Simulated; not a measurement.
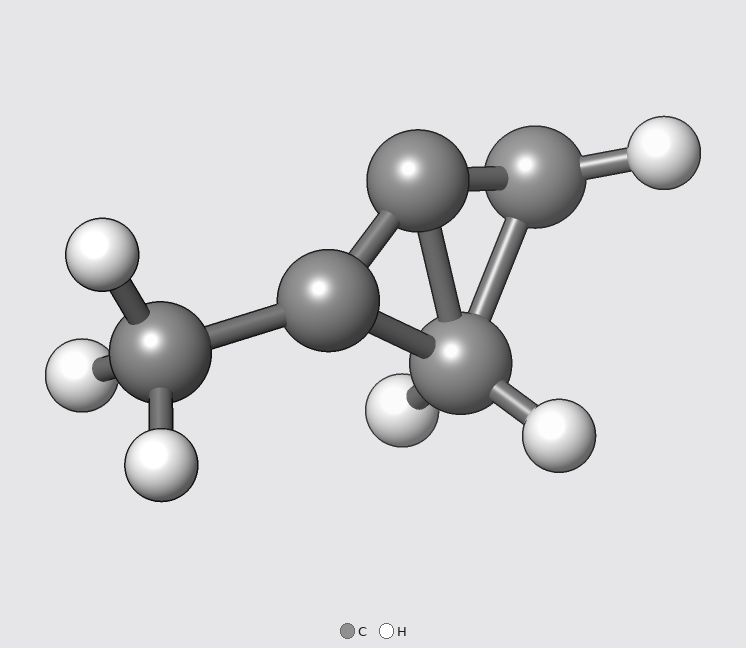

The picture shows the input geometry.

Input file:

```yaml
crystal:
  periodic: [false, false, false]
  atoms:
    - {symbol: C, position_ang: [-1.673892, 0.570066, -0.077723]}
    - {symbol: C, position_ang: [-0.437288, -0.204187, 0.099939]}
    - {symbol: C, position_ang: [0.465227, -0.598577, 0.950757]}
    - {symbol: C, position_ang: [1.803329, -0.606574, 0.909094]}
    - {symbol: C, position_ang: [1.025319, -0.104772, -0.476520]}
    - {symbol: H, position_ang: [-1.496321, 1.649660, -0.010538]}
    - {symbol: H, position_ang: [-2.379999, 0.300996, 0.709986]}
    - {symbol: H, position_ang: [-2.151482, 0.363177, -1.037469]}
    - {symbol: H, position_ang: [2.366782, -1.532921, 0.851335]}
    - {symbol: H, position_ang: [1.222694, -0.822097, -1.267401]}
    - {symbol: H, position_ang: [1.320931, 0.928331, -0.630862]}
basis:
  gaussian: {orbitals: def2-SVP}
magnetization: {spin_polarized: true, initial_magnetization: 0}
hamiltonian: {xc: {name: revPBE}, dispersion: d3bjatm}
md: {timestep: 0.5 fs, n_steps: 30, ensemble: nvt_nose_hoover, temperature: 700, initial_velocities: maxwell_boltzmann, seed: 361}
```

Command:

```sh
dft run in.yaml --threads 2 --pin off --events-out ev --progress --plain --max-ram 4352MiB
```

Output (its end):

```
mean field -5272.07241656 eV, -193.7450877695 hartree, gradient 2.5e-5 eV, S^2 0.000000; 1 other end points of the search recorded, 0 dependent functions left out
the calculation of the forces begins
reference -5272.07245552 eV, -193.7450892013 hartree; 18, 18 occupied and 82, 82 virtual orbitals, 1138 factors
md step    30: t =    15.00 fs  T =   353.8 K  F+E_penalty+E_count = -5272.61906284 eV  E_kin = 0.411630 eV  conserved = -5272.21129440 eV  (35 SCF iters, 3 dispersion substeps)
Total energy: -5272.61910180 eV, -193.7651780815 hartree
Atom 0 at    -1.696615     0.555203    -0.058148 Å, force     1.040161     1.772526     0.840656 eV/Å
Atom 1 at    -0.386263    -0.146707     0.046411 Å, force    -1.656642     0.405723     0.047959 eV/Å
Atom 2 at     0.447260    -0.636915     0.958414 Å, force     2.023965     0.226633    -0.180731 eV/Å
Atom 3 at     1.842079    -0.580562     1.001376 Å, force    -1.001025    -0.927386    -0.276581 eV/Å
Atom 4 at     0.960523    -0.131795    -0.546528 Å, force     2.545386     2.130618    -0.537674 eV/Å
Atom 5 at    -1.582243     1.705705     0.108326 Å, force     0.014913    -1.319504    -0.463614 eV/Å
Atom 6 at    -2.371546     0.268524     0.744764 Å, force    -0.318203    -0.490561     0.504068 eV/Å
Atom 7 at    -2.193767     0.381886    -0.991709 Å, force    -0.554025    -0.096169    -1.150724 eV/Å
Atom 8 at     2.305795    -1.589401     0.807894 Å, force     0.071803     0.304978     0.306255 eV/Å
Atom 9 at     1.317767    -0.830497    -1.350690 Å, force    -0.492908    -0.116959     0.450228 eV/Å
Atom 10 at     1.593812     0.912000    -0.655613 Å, force    -1.673425    -1.889900     0.460159 eV/Å
Dipole moment:    -0.317445    -0.001694    -0.342159 e Å
```

The calculation finished and met its thresholds.

Cost: the run behind this (11 atoms in its input) took 90 s of wall time on 2 threads of Arm Neoverse V1. The host was shared, so the time is rough. The program was a development build.
